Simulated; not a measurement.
Ba$_{4}$Ti$_{3}$SnO$_{12}$

```
Ba Sn Ti O
1.0
     8.01530    0.00000    0.00000
     0.00000    8.01530    0.00000
     0.00000    0.00000    8.01530
Ba Sn Ti O
8 2 6 24
Direct
  0.25000 0.25000 0.25000
  0.75000 0.75000 0.75000
  0.25000 0.25000 0.75000
  0.75000 0.75000 0.25000
  0.25000 0.75000 0.25000
  0.75000 0.25000 0.75000
  0.75000 0.25000 0.25000
  0.25000 0.75000 0.75000
  0.00000 0.00000 0.00000
  0.50000 0.50000 0.50000
  0.00000 0.00000 0.50000
  0.50000 0.50000 0.00000
  0.00000 0.50000 0.00000
  0.50000 0.00000 0.50000
  0.50000 0.00000 0.00000
  0.00000 0.50000 0.50000
  0.25713 0.00000 0.00000
  0.75713 0.50000 0.50000
  0.25000 0.00000 0.50000
  0.75000 0.50000 0.00000
  0.25000 0.50000 0.00000
  0.75000 0.00000 0.50000
  0.74287 0.00000 0.00000
  0.24287 0.50000 0.50000
  0.00000 0.25713 0.00000
  0.50000 0.75713 0.50000
  0.00000 0.25000 0.50000
  0.50000 0.75000 0.00000
  0.00000 0.74287 0.00000
  0.50000 0.24287 0.50000
  0.50000 0.25000 0.00000
  0.00000 0.75000 0.50000
  0.00000 0.00000 0.25713
  0.50000 0.50000 0.75713
  0.00000 0.00000 0.74287
  0.50000 0.50000 0.24287
  0.00000 0.50000 0.25000
  0.50000 0.00000 0.75000
  0.50000 0.00000 0.25000
  0.00000 0.50000 0.75000
```

Space group Im-3m; a generated structure, not necessarily the stable one; computed without spin polarisation.

Level of theory: DFT PBEsol, scalar-relativistic, plane waves, PAW.

In a PAW calculation such maps are meaningful between the atoms, not at the nuclei.

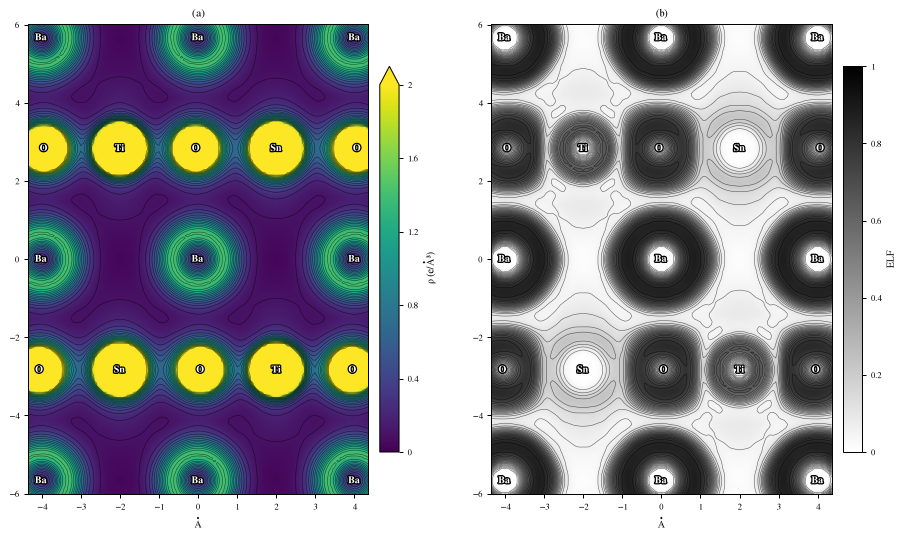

Figure 1. (a) valence charge density (pseudo); (b) ELF on the (101) plane of the conventional cell.

> Read the bonding off the picture.

The plane passes through Ba, Sn, Ti and O nuclei.
Ti–O (1.95 Å): ρ is about 0.71 e/Å³ halfway; the ELF peaks at about 0.80 in the valence shell of O, 0.6 Å from its nucleus, and is about 0.20 at the midpoint: no localised pair shows between them.
Sn–O (2.06 Å): ρ is about 0.67 e/Å³ halfway; the ELF peaks at about 0.80 in the valence shell of O, 0.6 Å from its nucleus, and is about 0.25 at the midpoint; no localised pair shows between them.
Ba–O (2.83 Å): ρ at the midpoint is about 0.2 e/Å³; the ELF is about 0.10 at the midpoint; an ionic contact with no shared pair.
Between the atoms the lowest density in this plane is 0.04 e/Å³.
The features right at Ba and Ti lie inside the PAW spheres, where the map follows smoothed inner orbitals and isn't to be read closely.

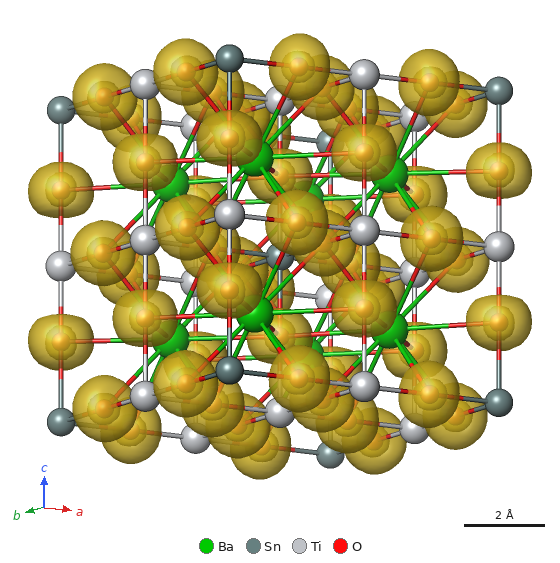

Figure 2. Isosurface of the ELF at 0.75 (yellow), seen at an oblique angle. Only the valence region is drawn (cores and ρ < 0.01 e/Å³ removed). Sticks mark near contacts.

> What do the ELF domains correspond to?

The ELF exceeds this value in 24 regions wrapped around O (the valence shell of each), counted in one cell of 40 atoms. Any copies at cell faces, edges or corners count once.

> Does the calculation make it a metal, or give it a gap?

It is gapped, with a Kohn–Sham gap of 2.4 eV on the k-point mesh (the band edges may lie off the mesh, which would make the gap smaller).

The PBEsol cell relaxation behind this (20 atoms in its input) took 40 s (wall time) on 4 threads of Intel Xeon Platinum 8259CL (Skylake/Cascade Lake), with a peak memory of 1.2 GiB. Command: `dft run input.yaml --threads 4 --pin off --max-ram 10240MiB --backend cpu --events-out ev --progress --plain --runs-dir out`. The host was shared with other jobs. The program was a development build.
